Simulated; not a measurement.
## Electronic structure of C$_{2}$H$_{8}$OSi···H$_{2}$ in real space

Input

```
crystal:
  periodic: [false, false, false]
  atoms:
    - { symbol: Si, position_ang: [-0.423307, -0.130646, -0.780322] }
    - { symbol: H, position_ang: [-0.717648, 2.427351, 0.123551] }
    - { symbol: H, position_ang: [-0.109352, -1.439944, -1.465283] }
    - { symbol: H, position_ang: [-0.74233, 0.897333, -1.827646] }
    - { symbol: C, position_ang: [-1.888064, -0.389982, 0.374739] }
    - { symbol: H, position_ang: [-0.085424, 2.298847, 0.410182] }
    - { symbol: O, position_ang: [1.025985, 0.350708, 0.04391] }
    - { symbol: C, position_ang: [2.13855, -0.488156, 0.269882] }
    - { symbol: H, position_ang: [-1.645971, -1.162212, 1.130074] }
    - { symbol: H, position_ang: [-2.175467, 0.538748, 0.904086] }
    - { symbol: H, position_ang: [-2.76698, -0.740639, -0.20782] }
    - { symbol: H, position_ang: [3.056476, -0.047218, -0.17986] }
    - { symbol: H, position_ang: [2.322241, -0.603704, 1.36238] }
    - { symbol: H, position_ang: [2.011391, -1.510486, -0.157675] }
basis:
  gaussian: { orbitals: def2-SVP }
hamiltonian:
  xc: pbe
relax:
  f_tol: 0.03
  max_steps: 50
output:
  orbitals: {}
```

Run with:

```sh
dft run input.yaml --threads 2 --pin off --max-ram 3072MiB --backend cpu --events-out ev --progress --plain --runs-dir out
```

The fields are those of the relaxed geometry.

The calculation used an electronic-structure code, RKS PBE/def2-SVP.

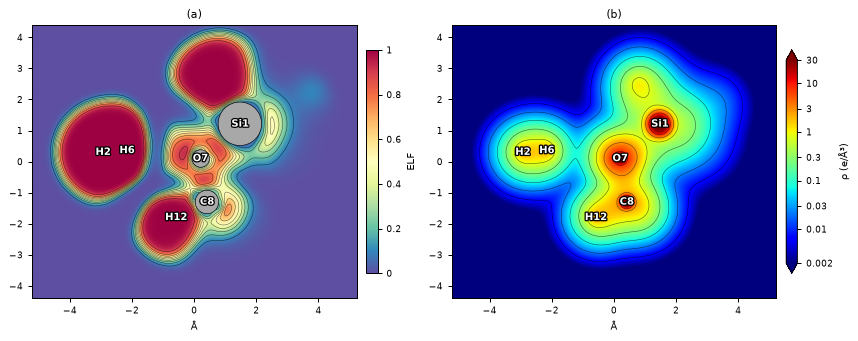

Figure 1. (a) electron localisation function; (b) total electron density on the plane of atoms O7, C8 and H12. Grey discs cover the atomic cores in the ELF map.

What does the map show?

Answer. Atoms in the plane: Si, H, O and C.
O7···H6 (2.39 Å): the density falls to about 0.08 e/Å³ on the way; the ELF dips to about 0.05 between them: a non-bonded, intermolecular contact.
C–O (1.41 Å): ρ is about 2 e/Å³ halfway, with its minimum of 1.7 e/Å³ about 0.5 Å from C; the ELF peaks at about 0.90 between the atoms: a polar covalent bond.
Si–O (1.69 Å): ρ at the midpoint is about 1 e/Å³; the ELF peaks at about 0.85 between the atoms; a polar covalent bond.
H–H (0.77 Å): the density is about 1.6 e/Å³ at the midpoint; the ELF peaks at about 1 between the atoms.
C–H (1.11 Å): ρ at the midpoint is about 1.9 e/Å³; the ELF climbs to about 1 towards the hydrogen, as it does in any bond to H (an ordinary covalent bond to hydrogen).
The ELF also peaks beside O7, away from the bonds: lone-pair regions.

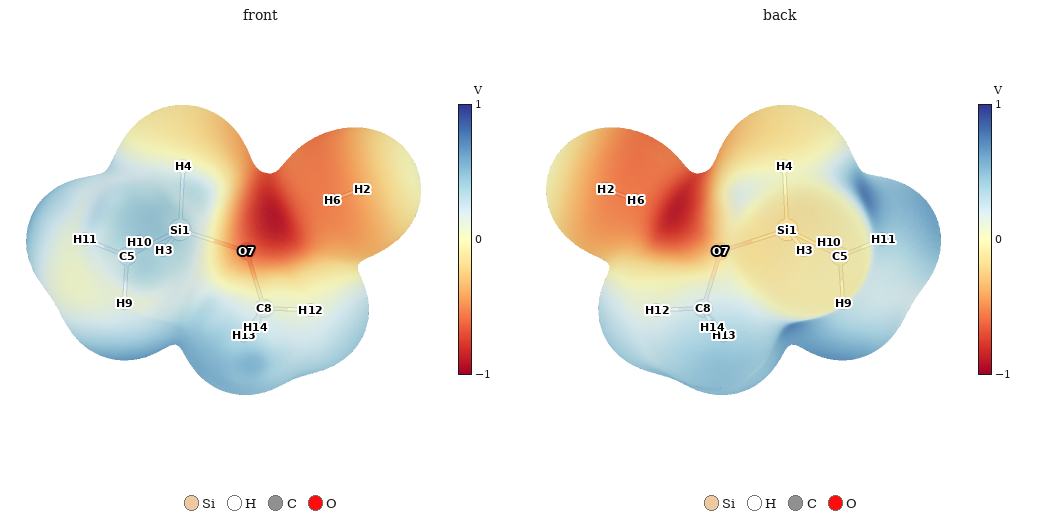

Figure 2. The electrostatic potential painted on the density surface at 0.001 e/bohr³, seen from the front and from behind; red is negative and blue positive.

Which sites attract a positive test charge, and which a negative one?

Answer. A positive charge is drawn to the negative regions and a negative charge to the positive ones. The most negative region (about −0.9 V, or −21 kcal/mol for a unit charge) lies over H6 and O7, the most positive (about +0.7 V, or +16 kcal/mol for a unit charge) over Si1.

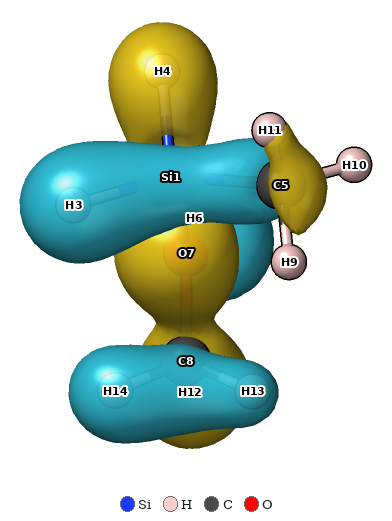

Figure 3. The HOMO−1 at ±0.1 Å⁻³ᐟ² (yellow and cyan are the two phases), seen at an oblique angle.

Describe this orbital and give its energy.

Answer. By Hirshfeld shares it lies mainly on O7 (about 50 %), Si1 (about 10 %), C8 (about 10 %) and H12 (about 5 %). Its energy is −7.00 eV.

Run time: the PBE/def2-SVP relaxation behind this (14 atoms in its input) took 44 s of wall time on 2 threads of Intel Xeon Platinum 8488C (Sapphire Rapids), with a peak memory of 0.16 GiB. The host was shared with other jobs. The program was a development build.
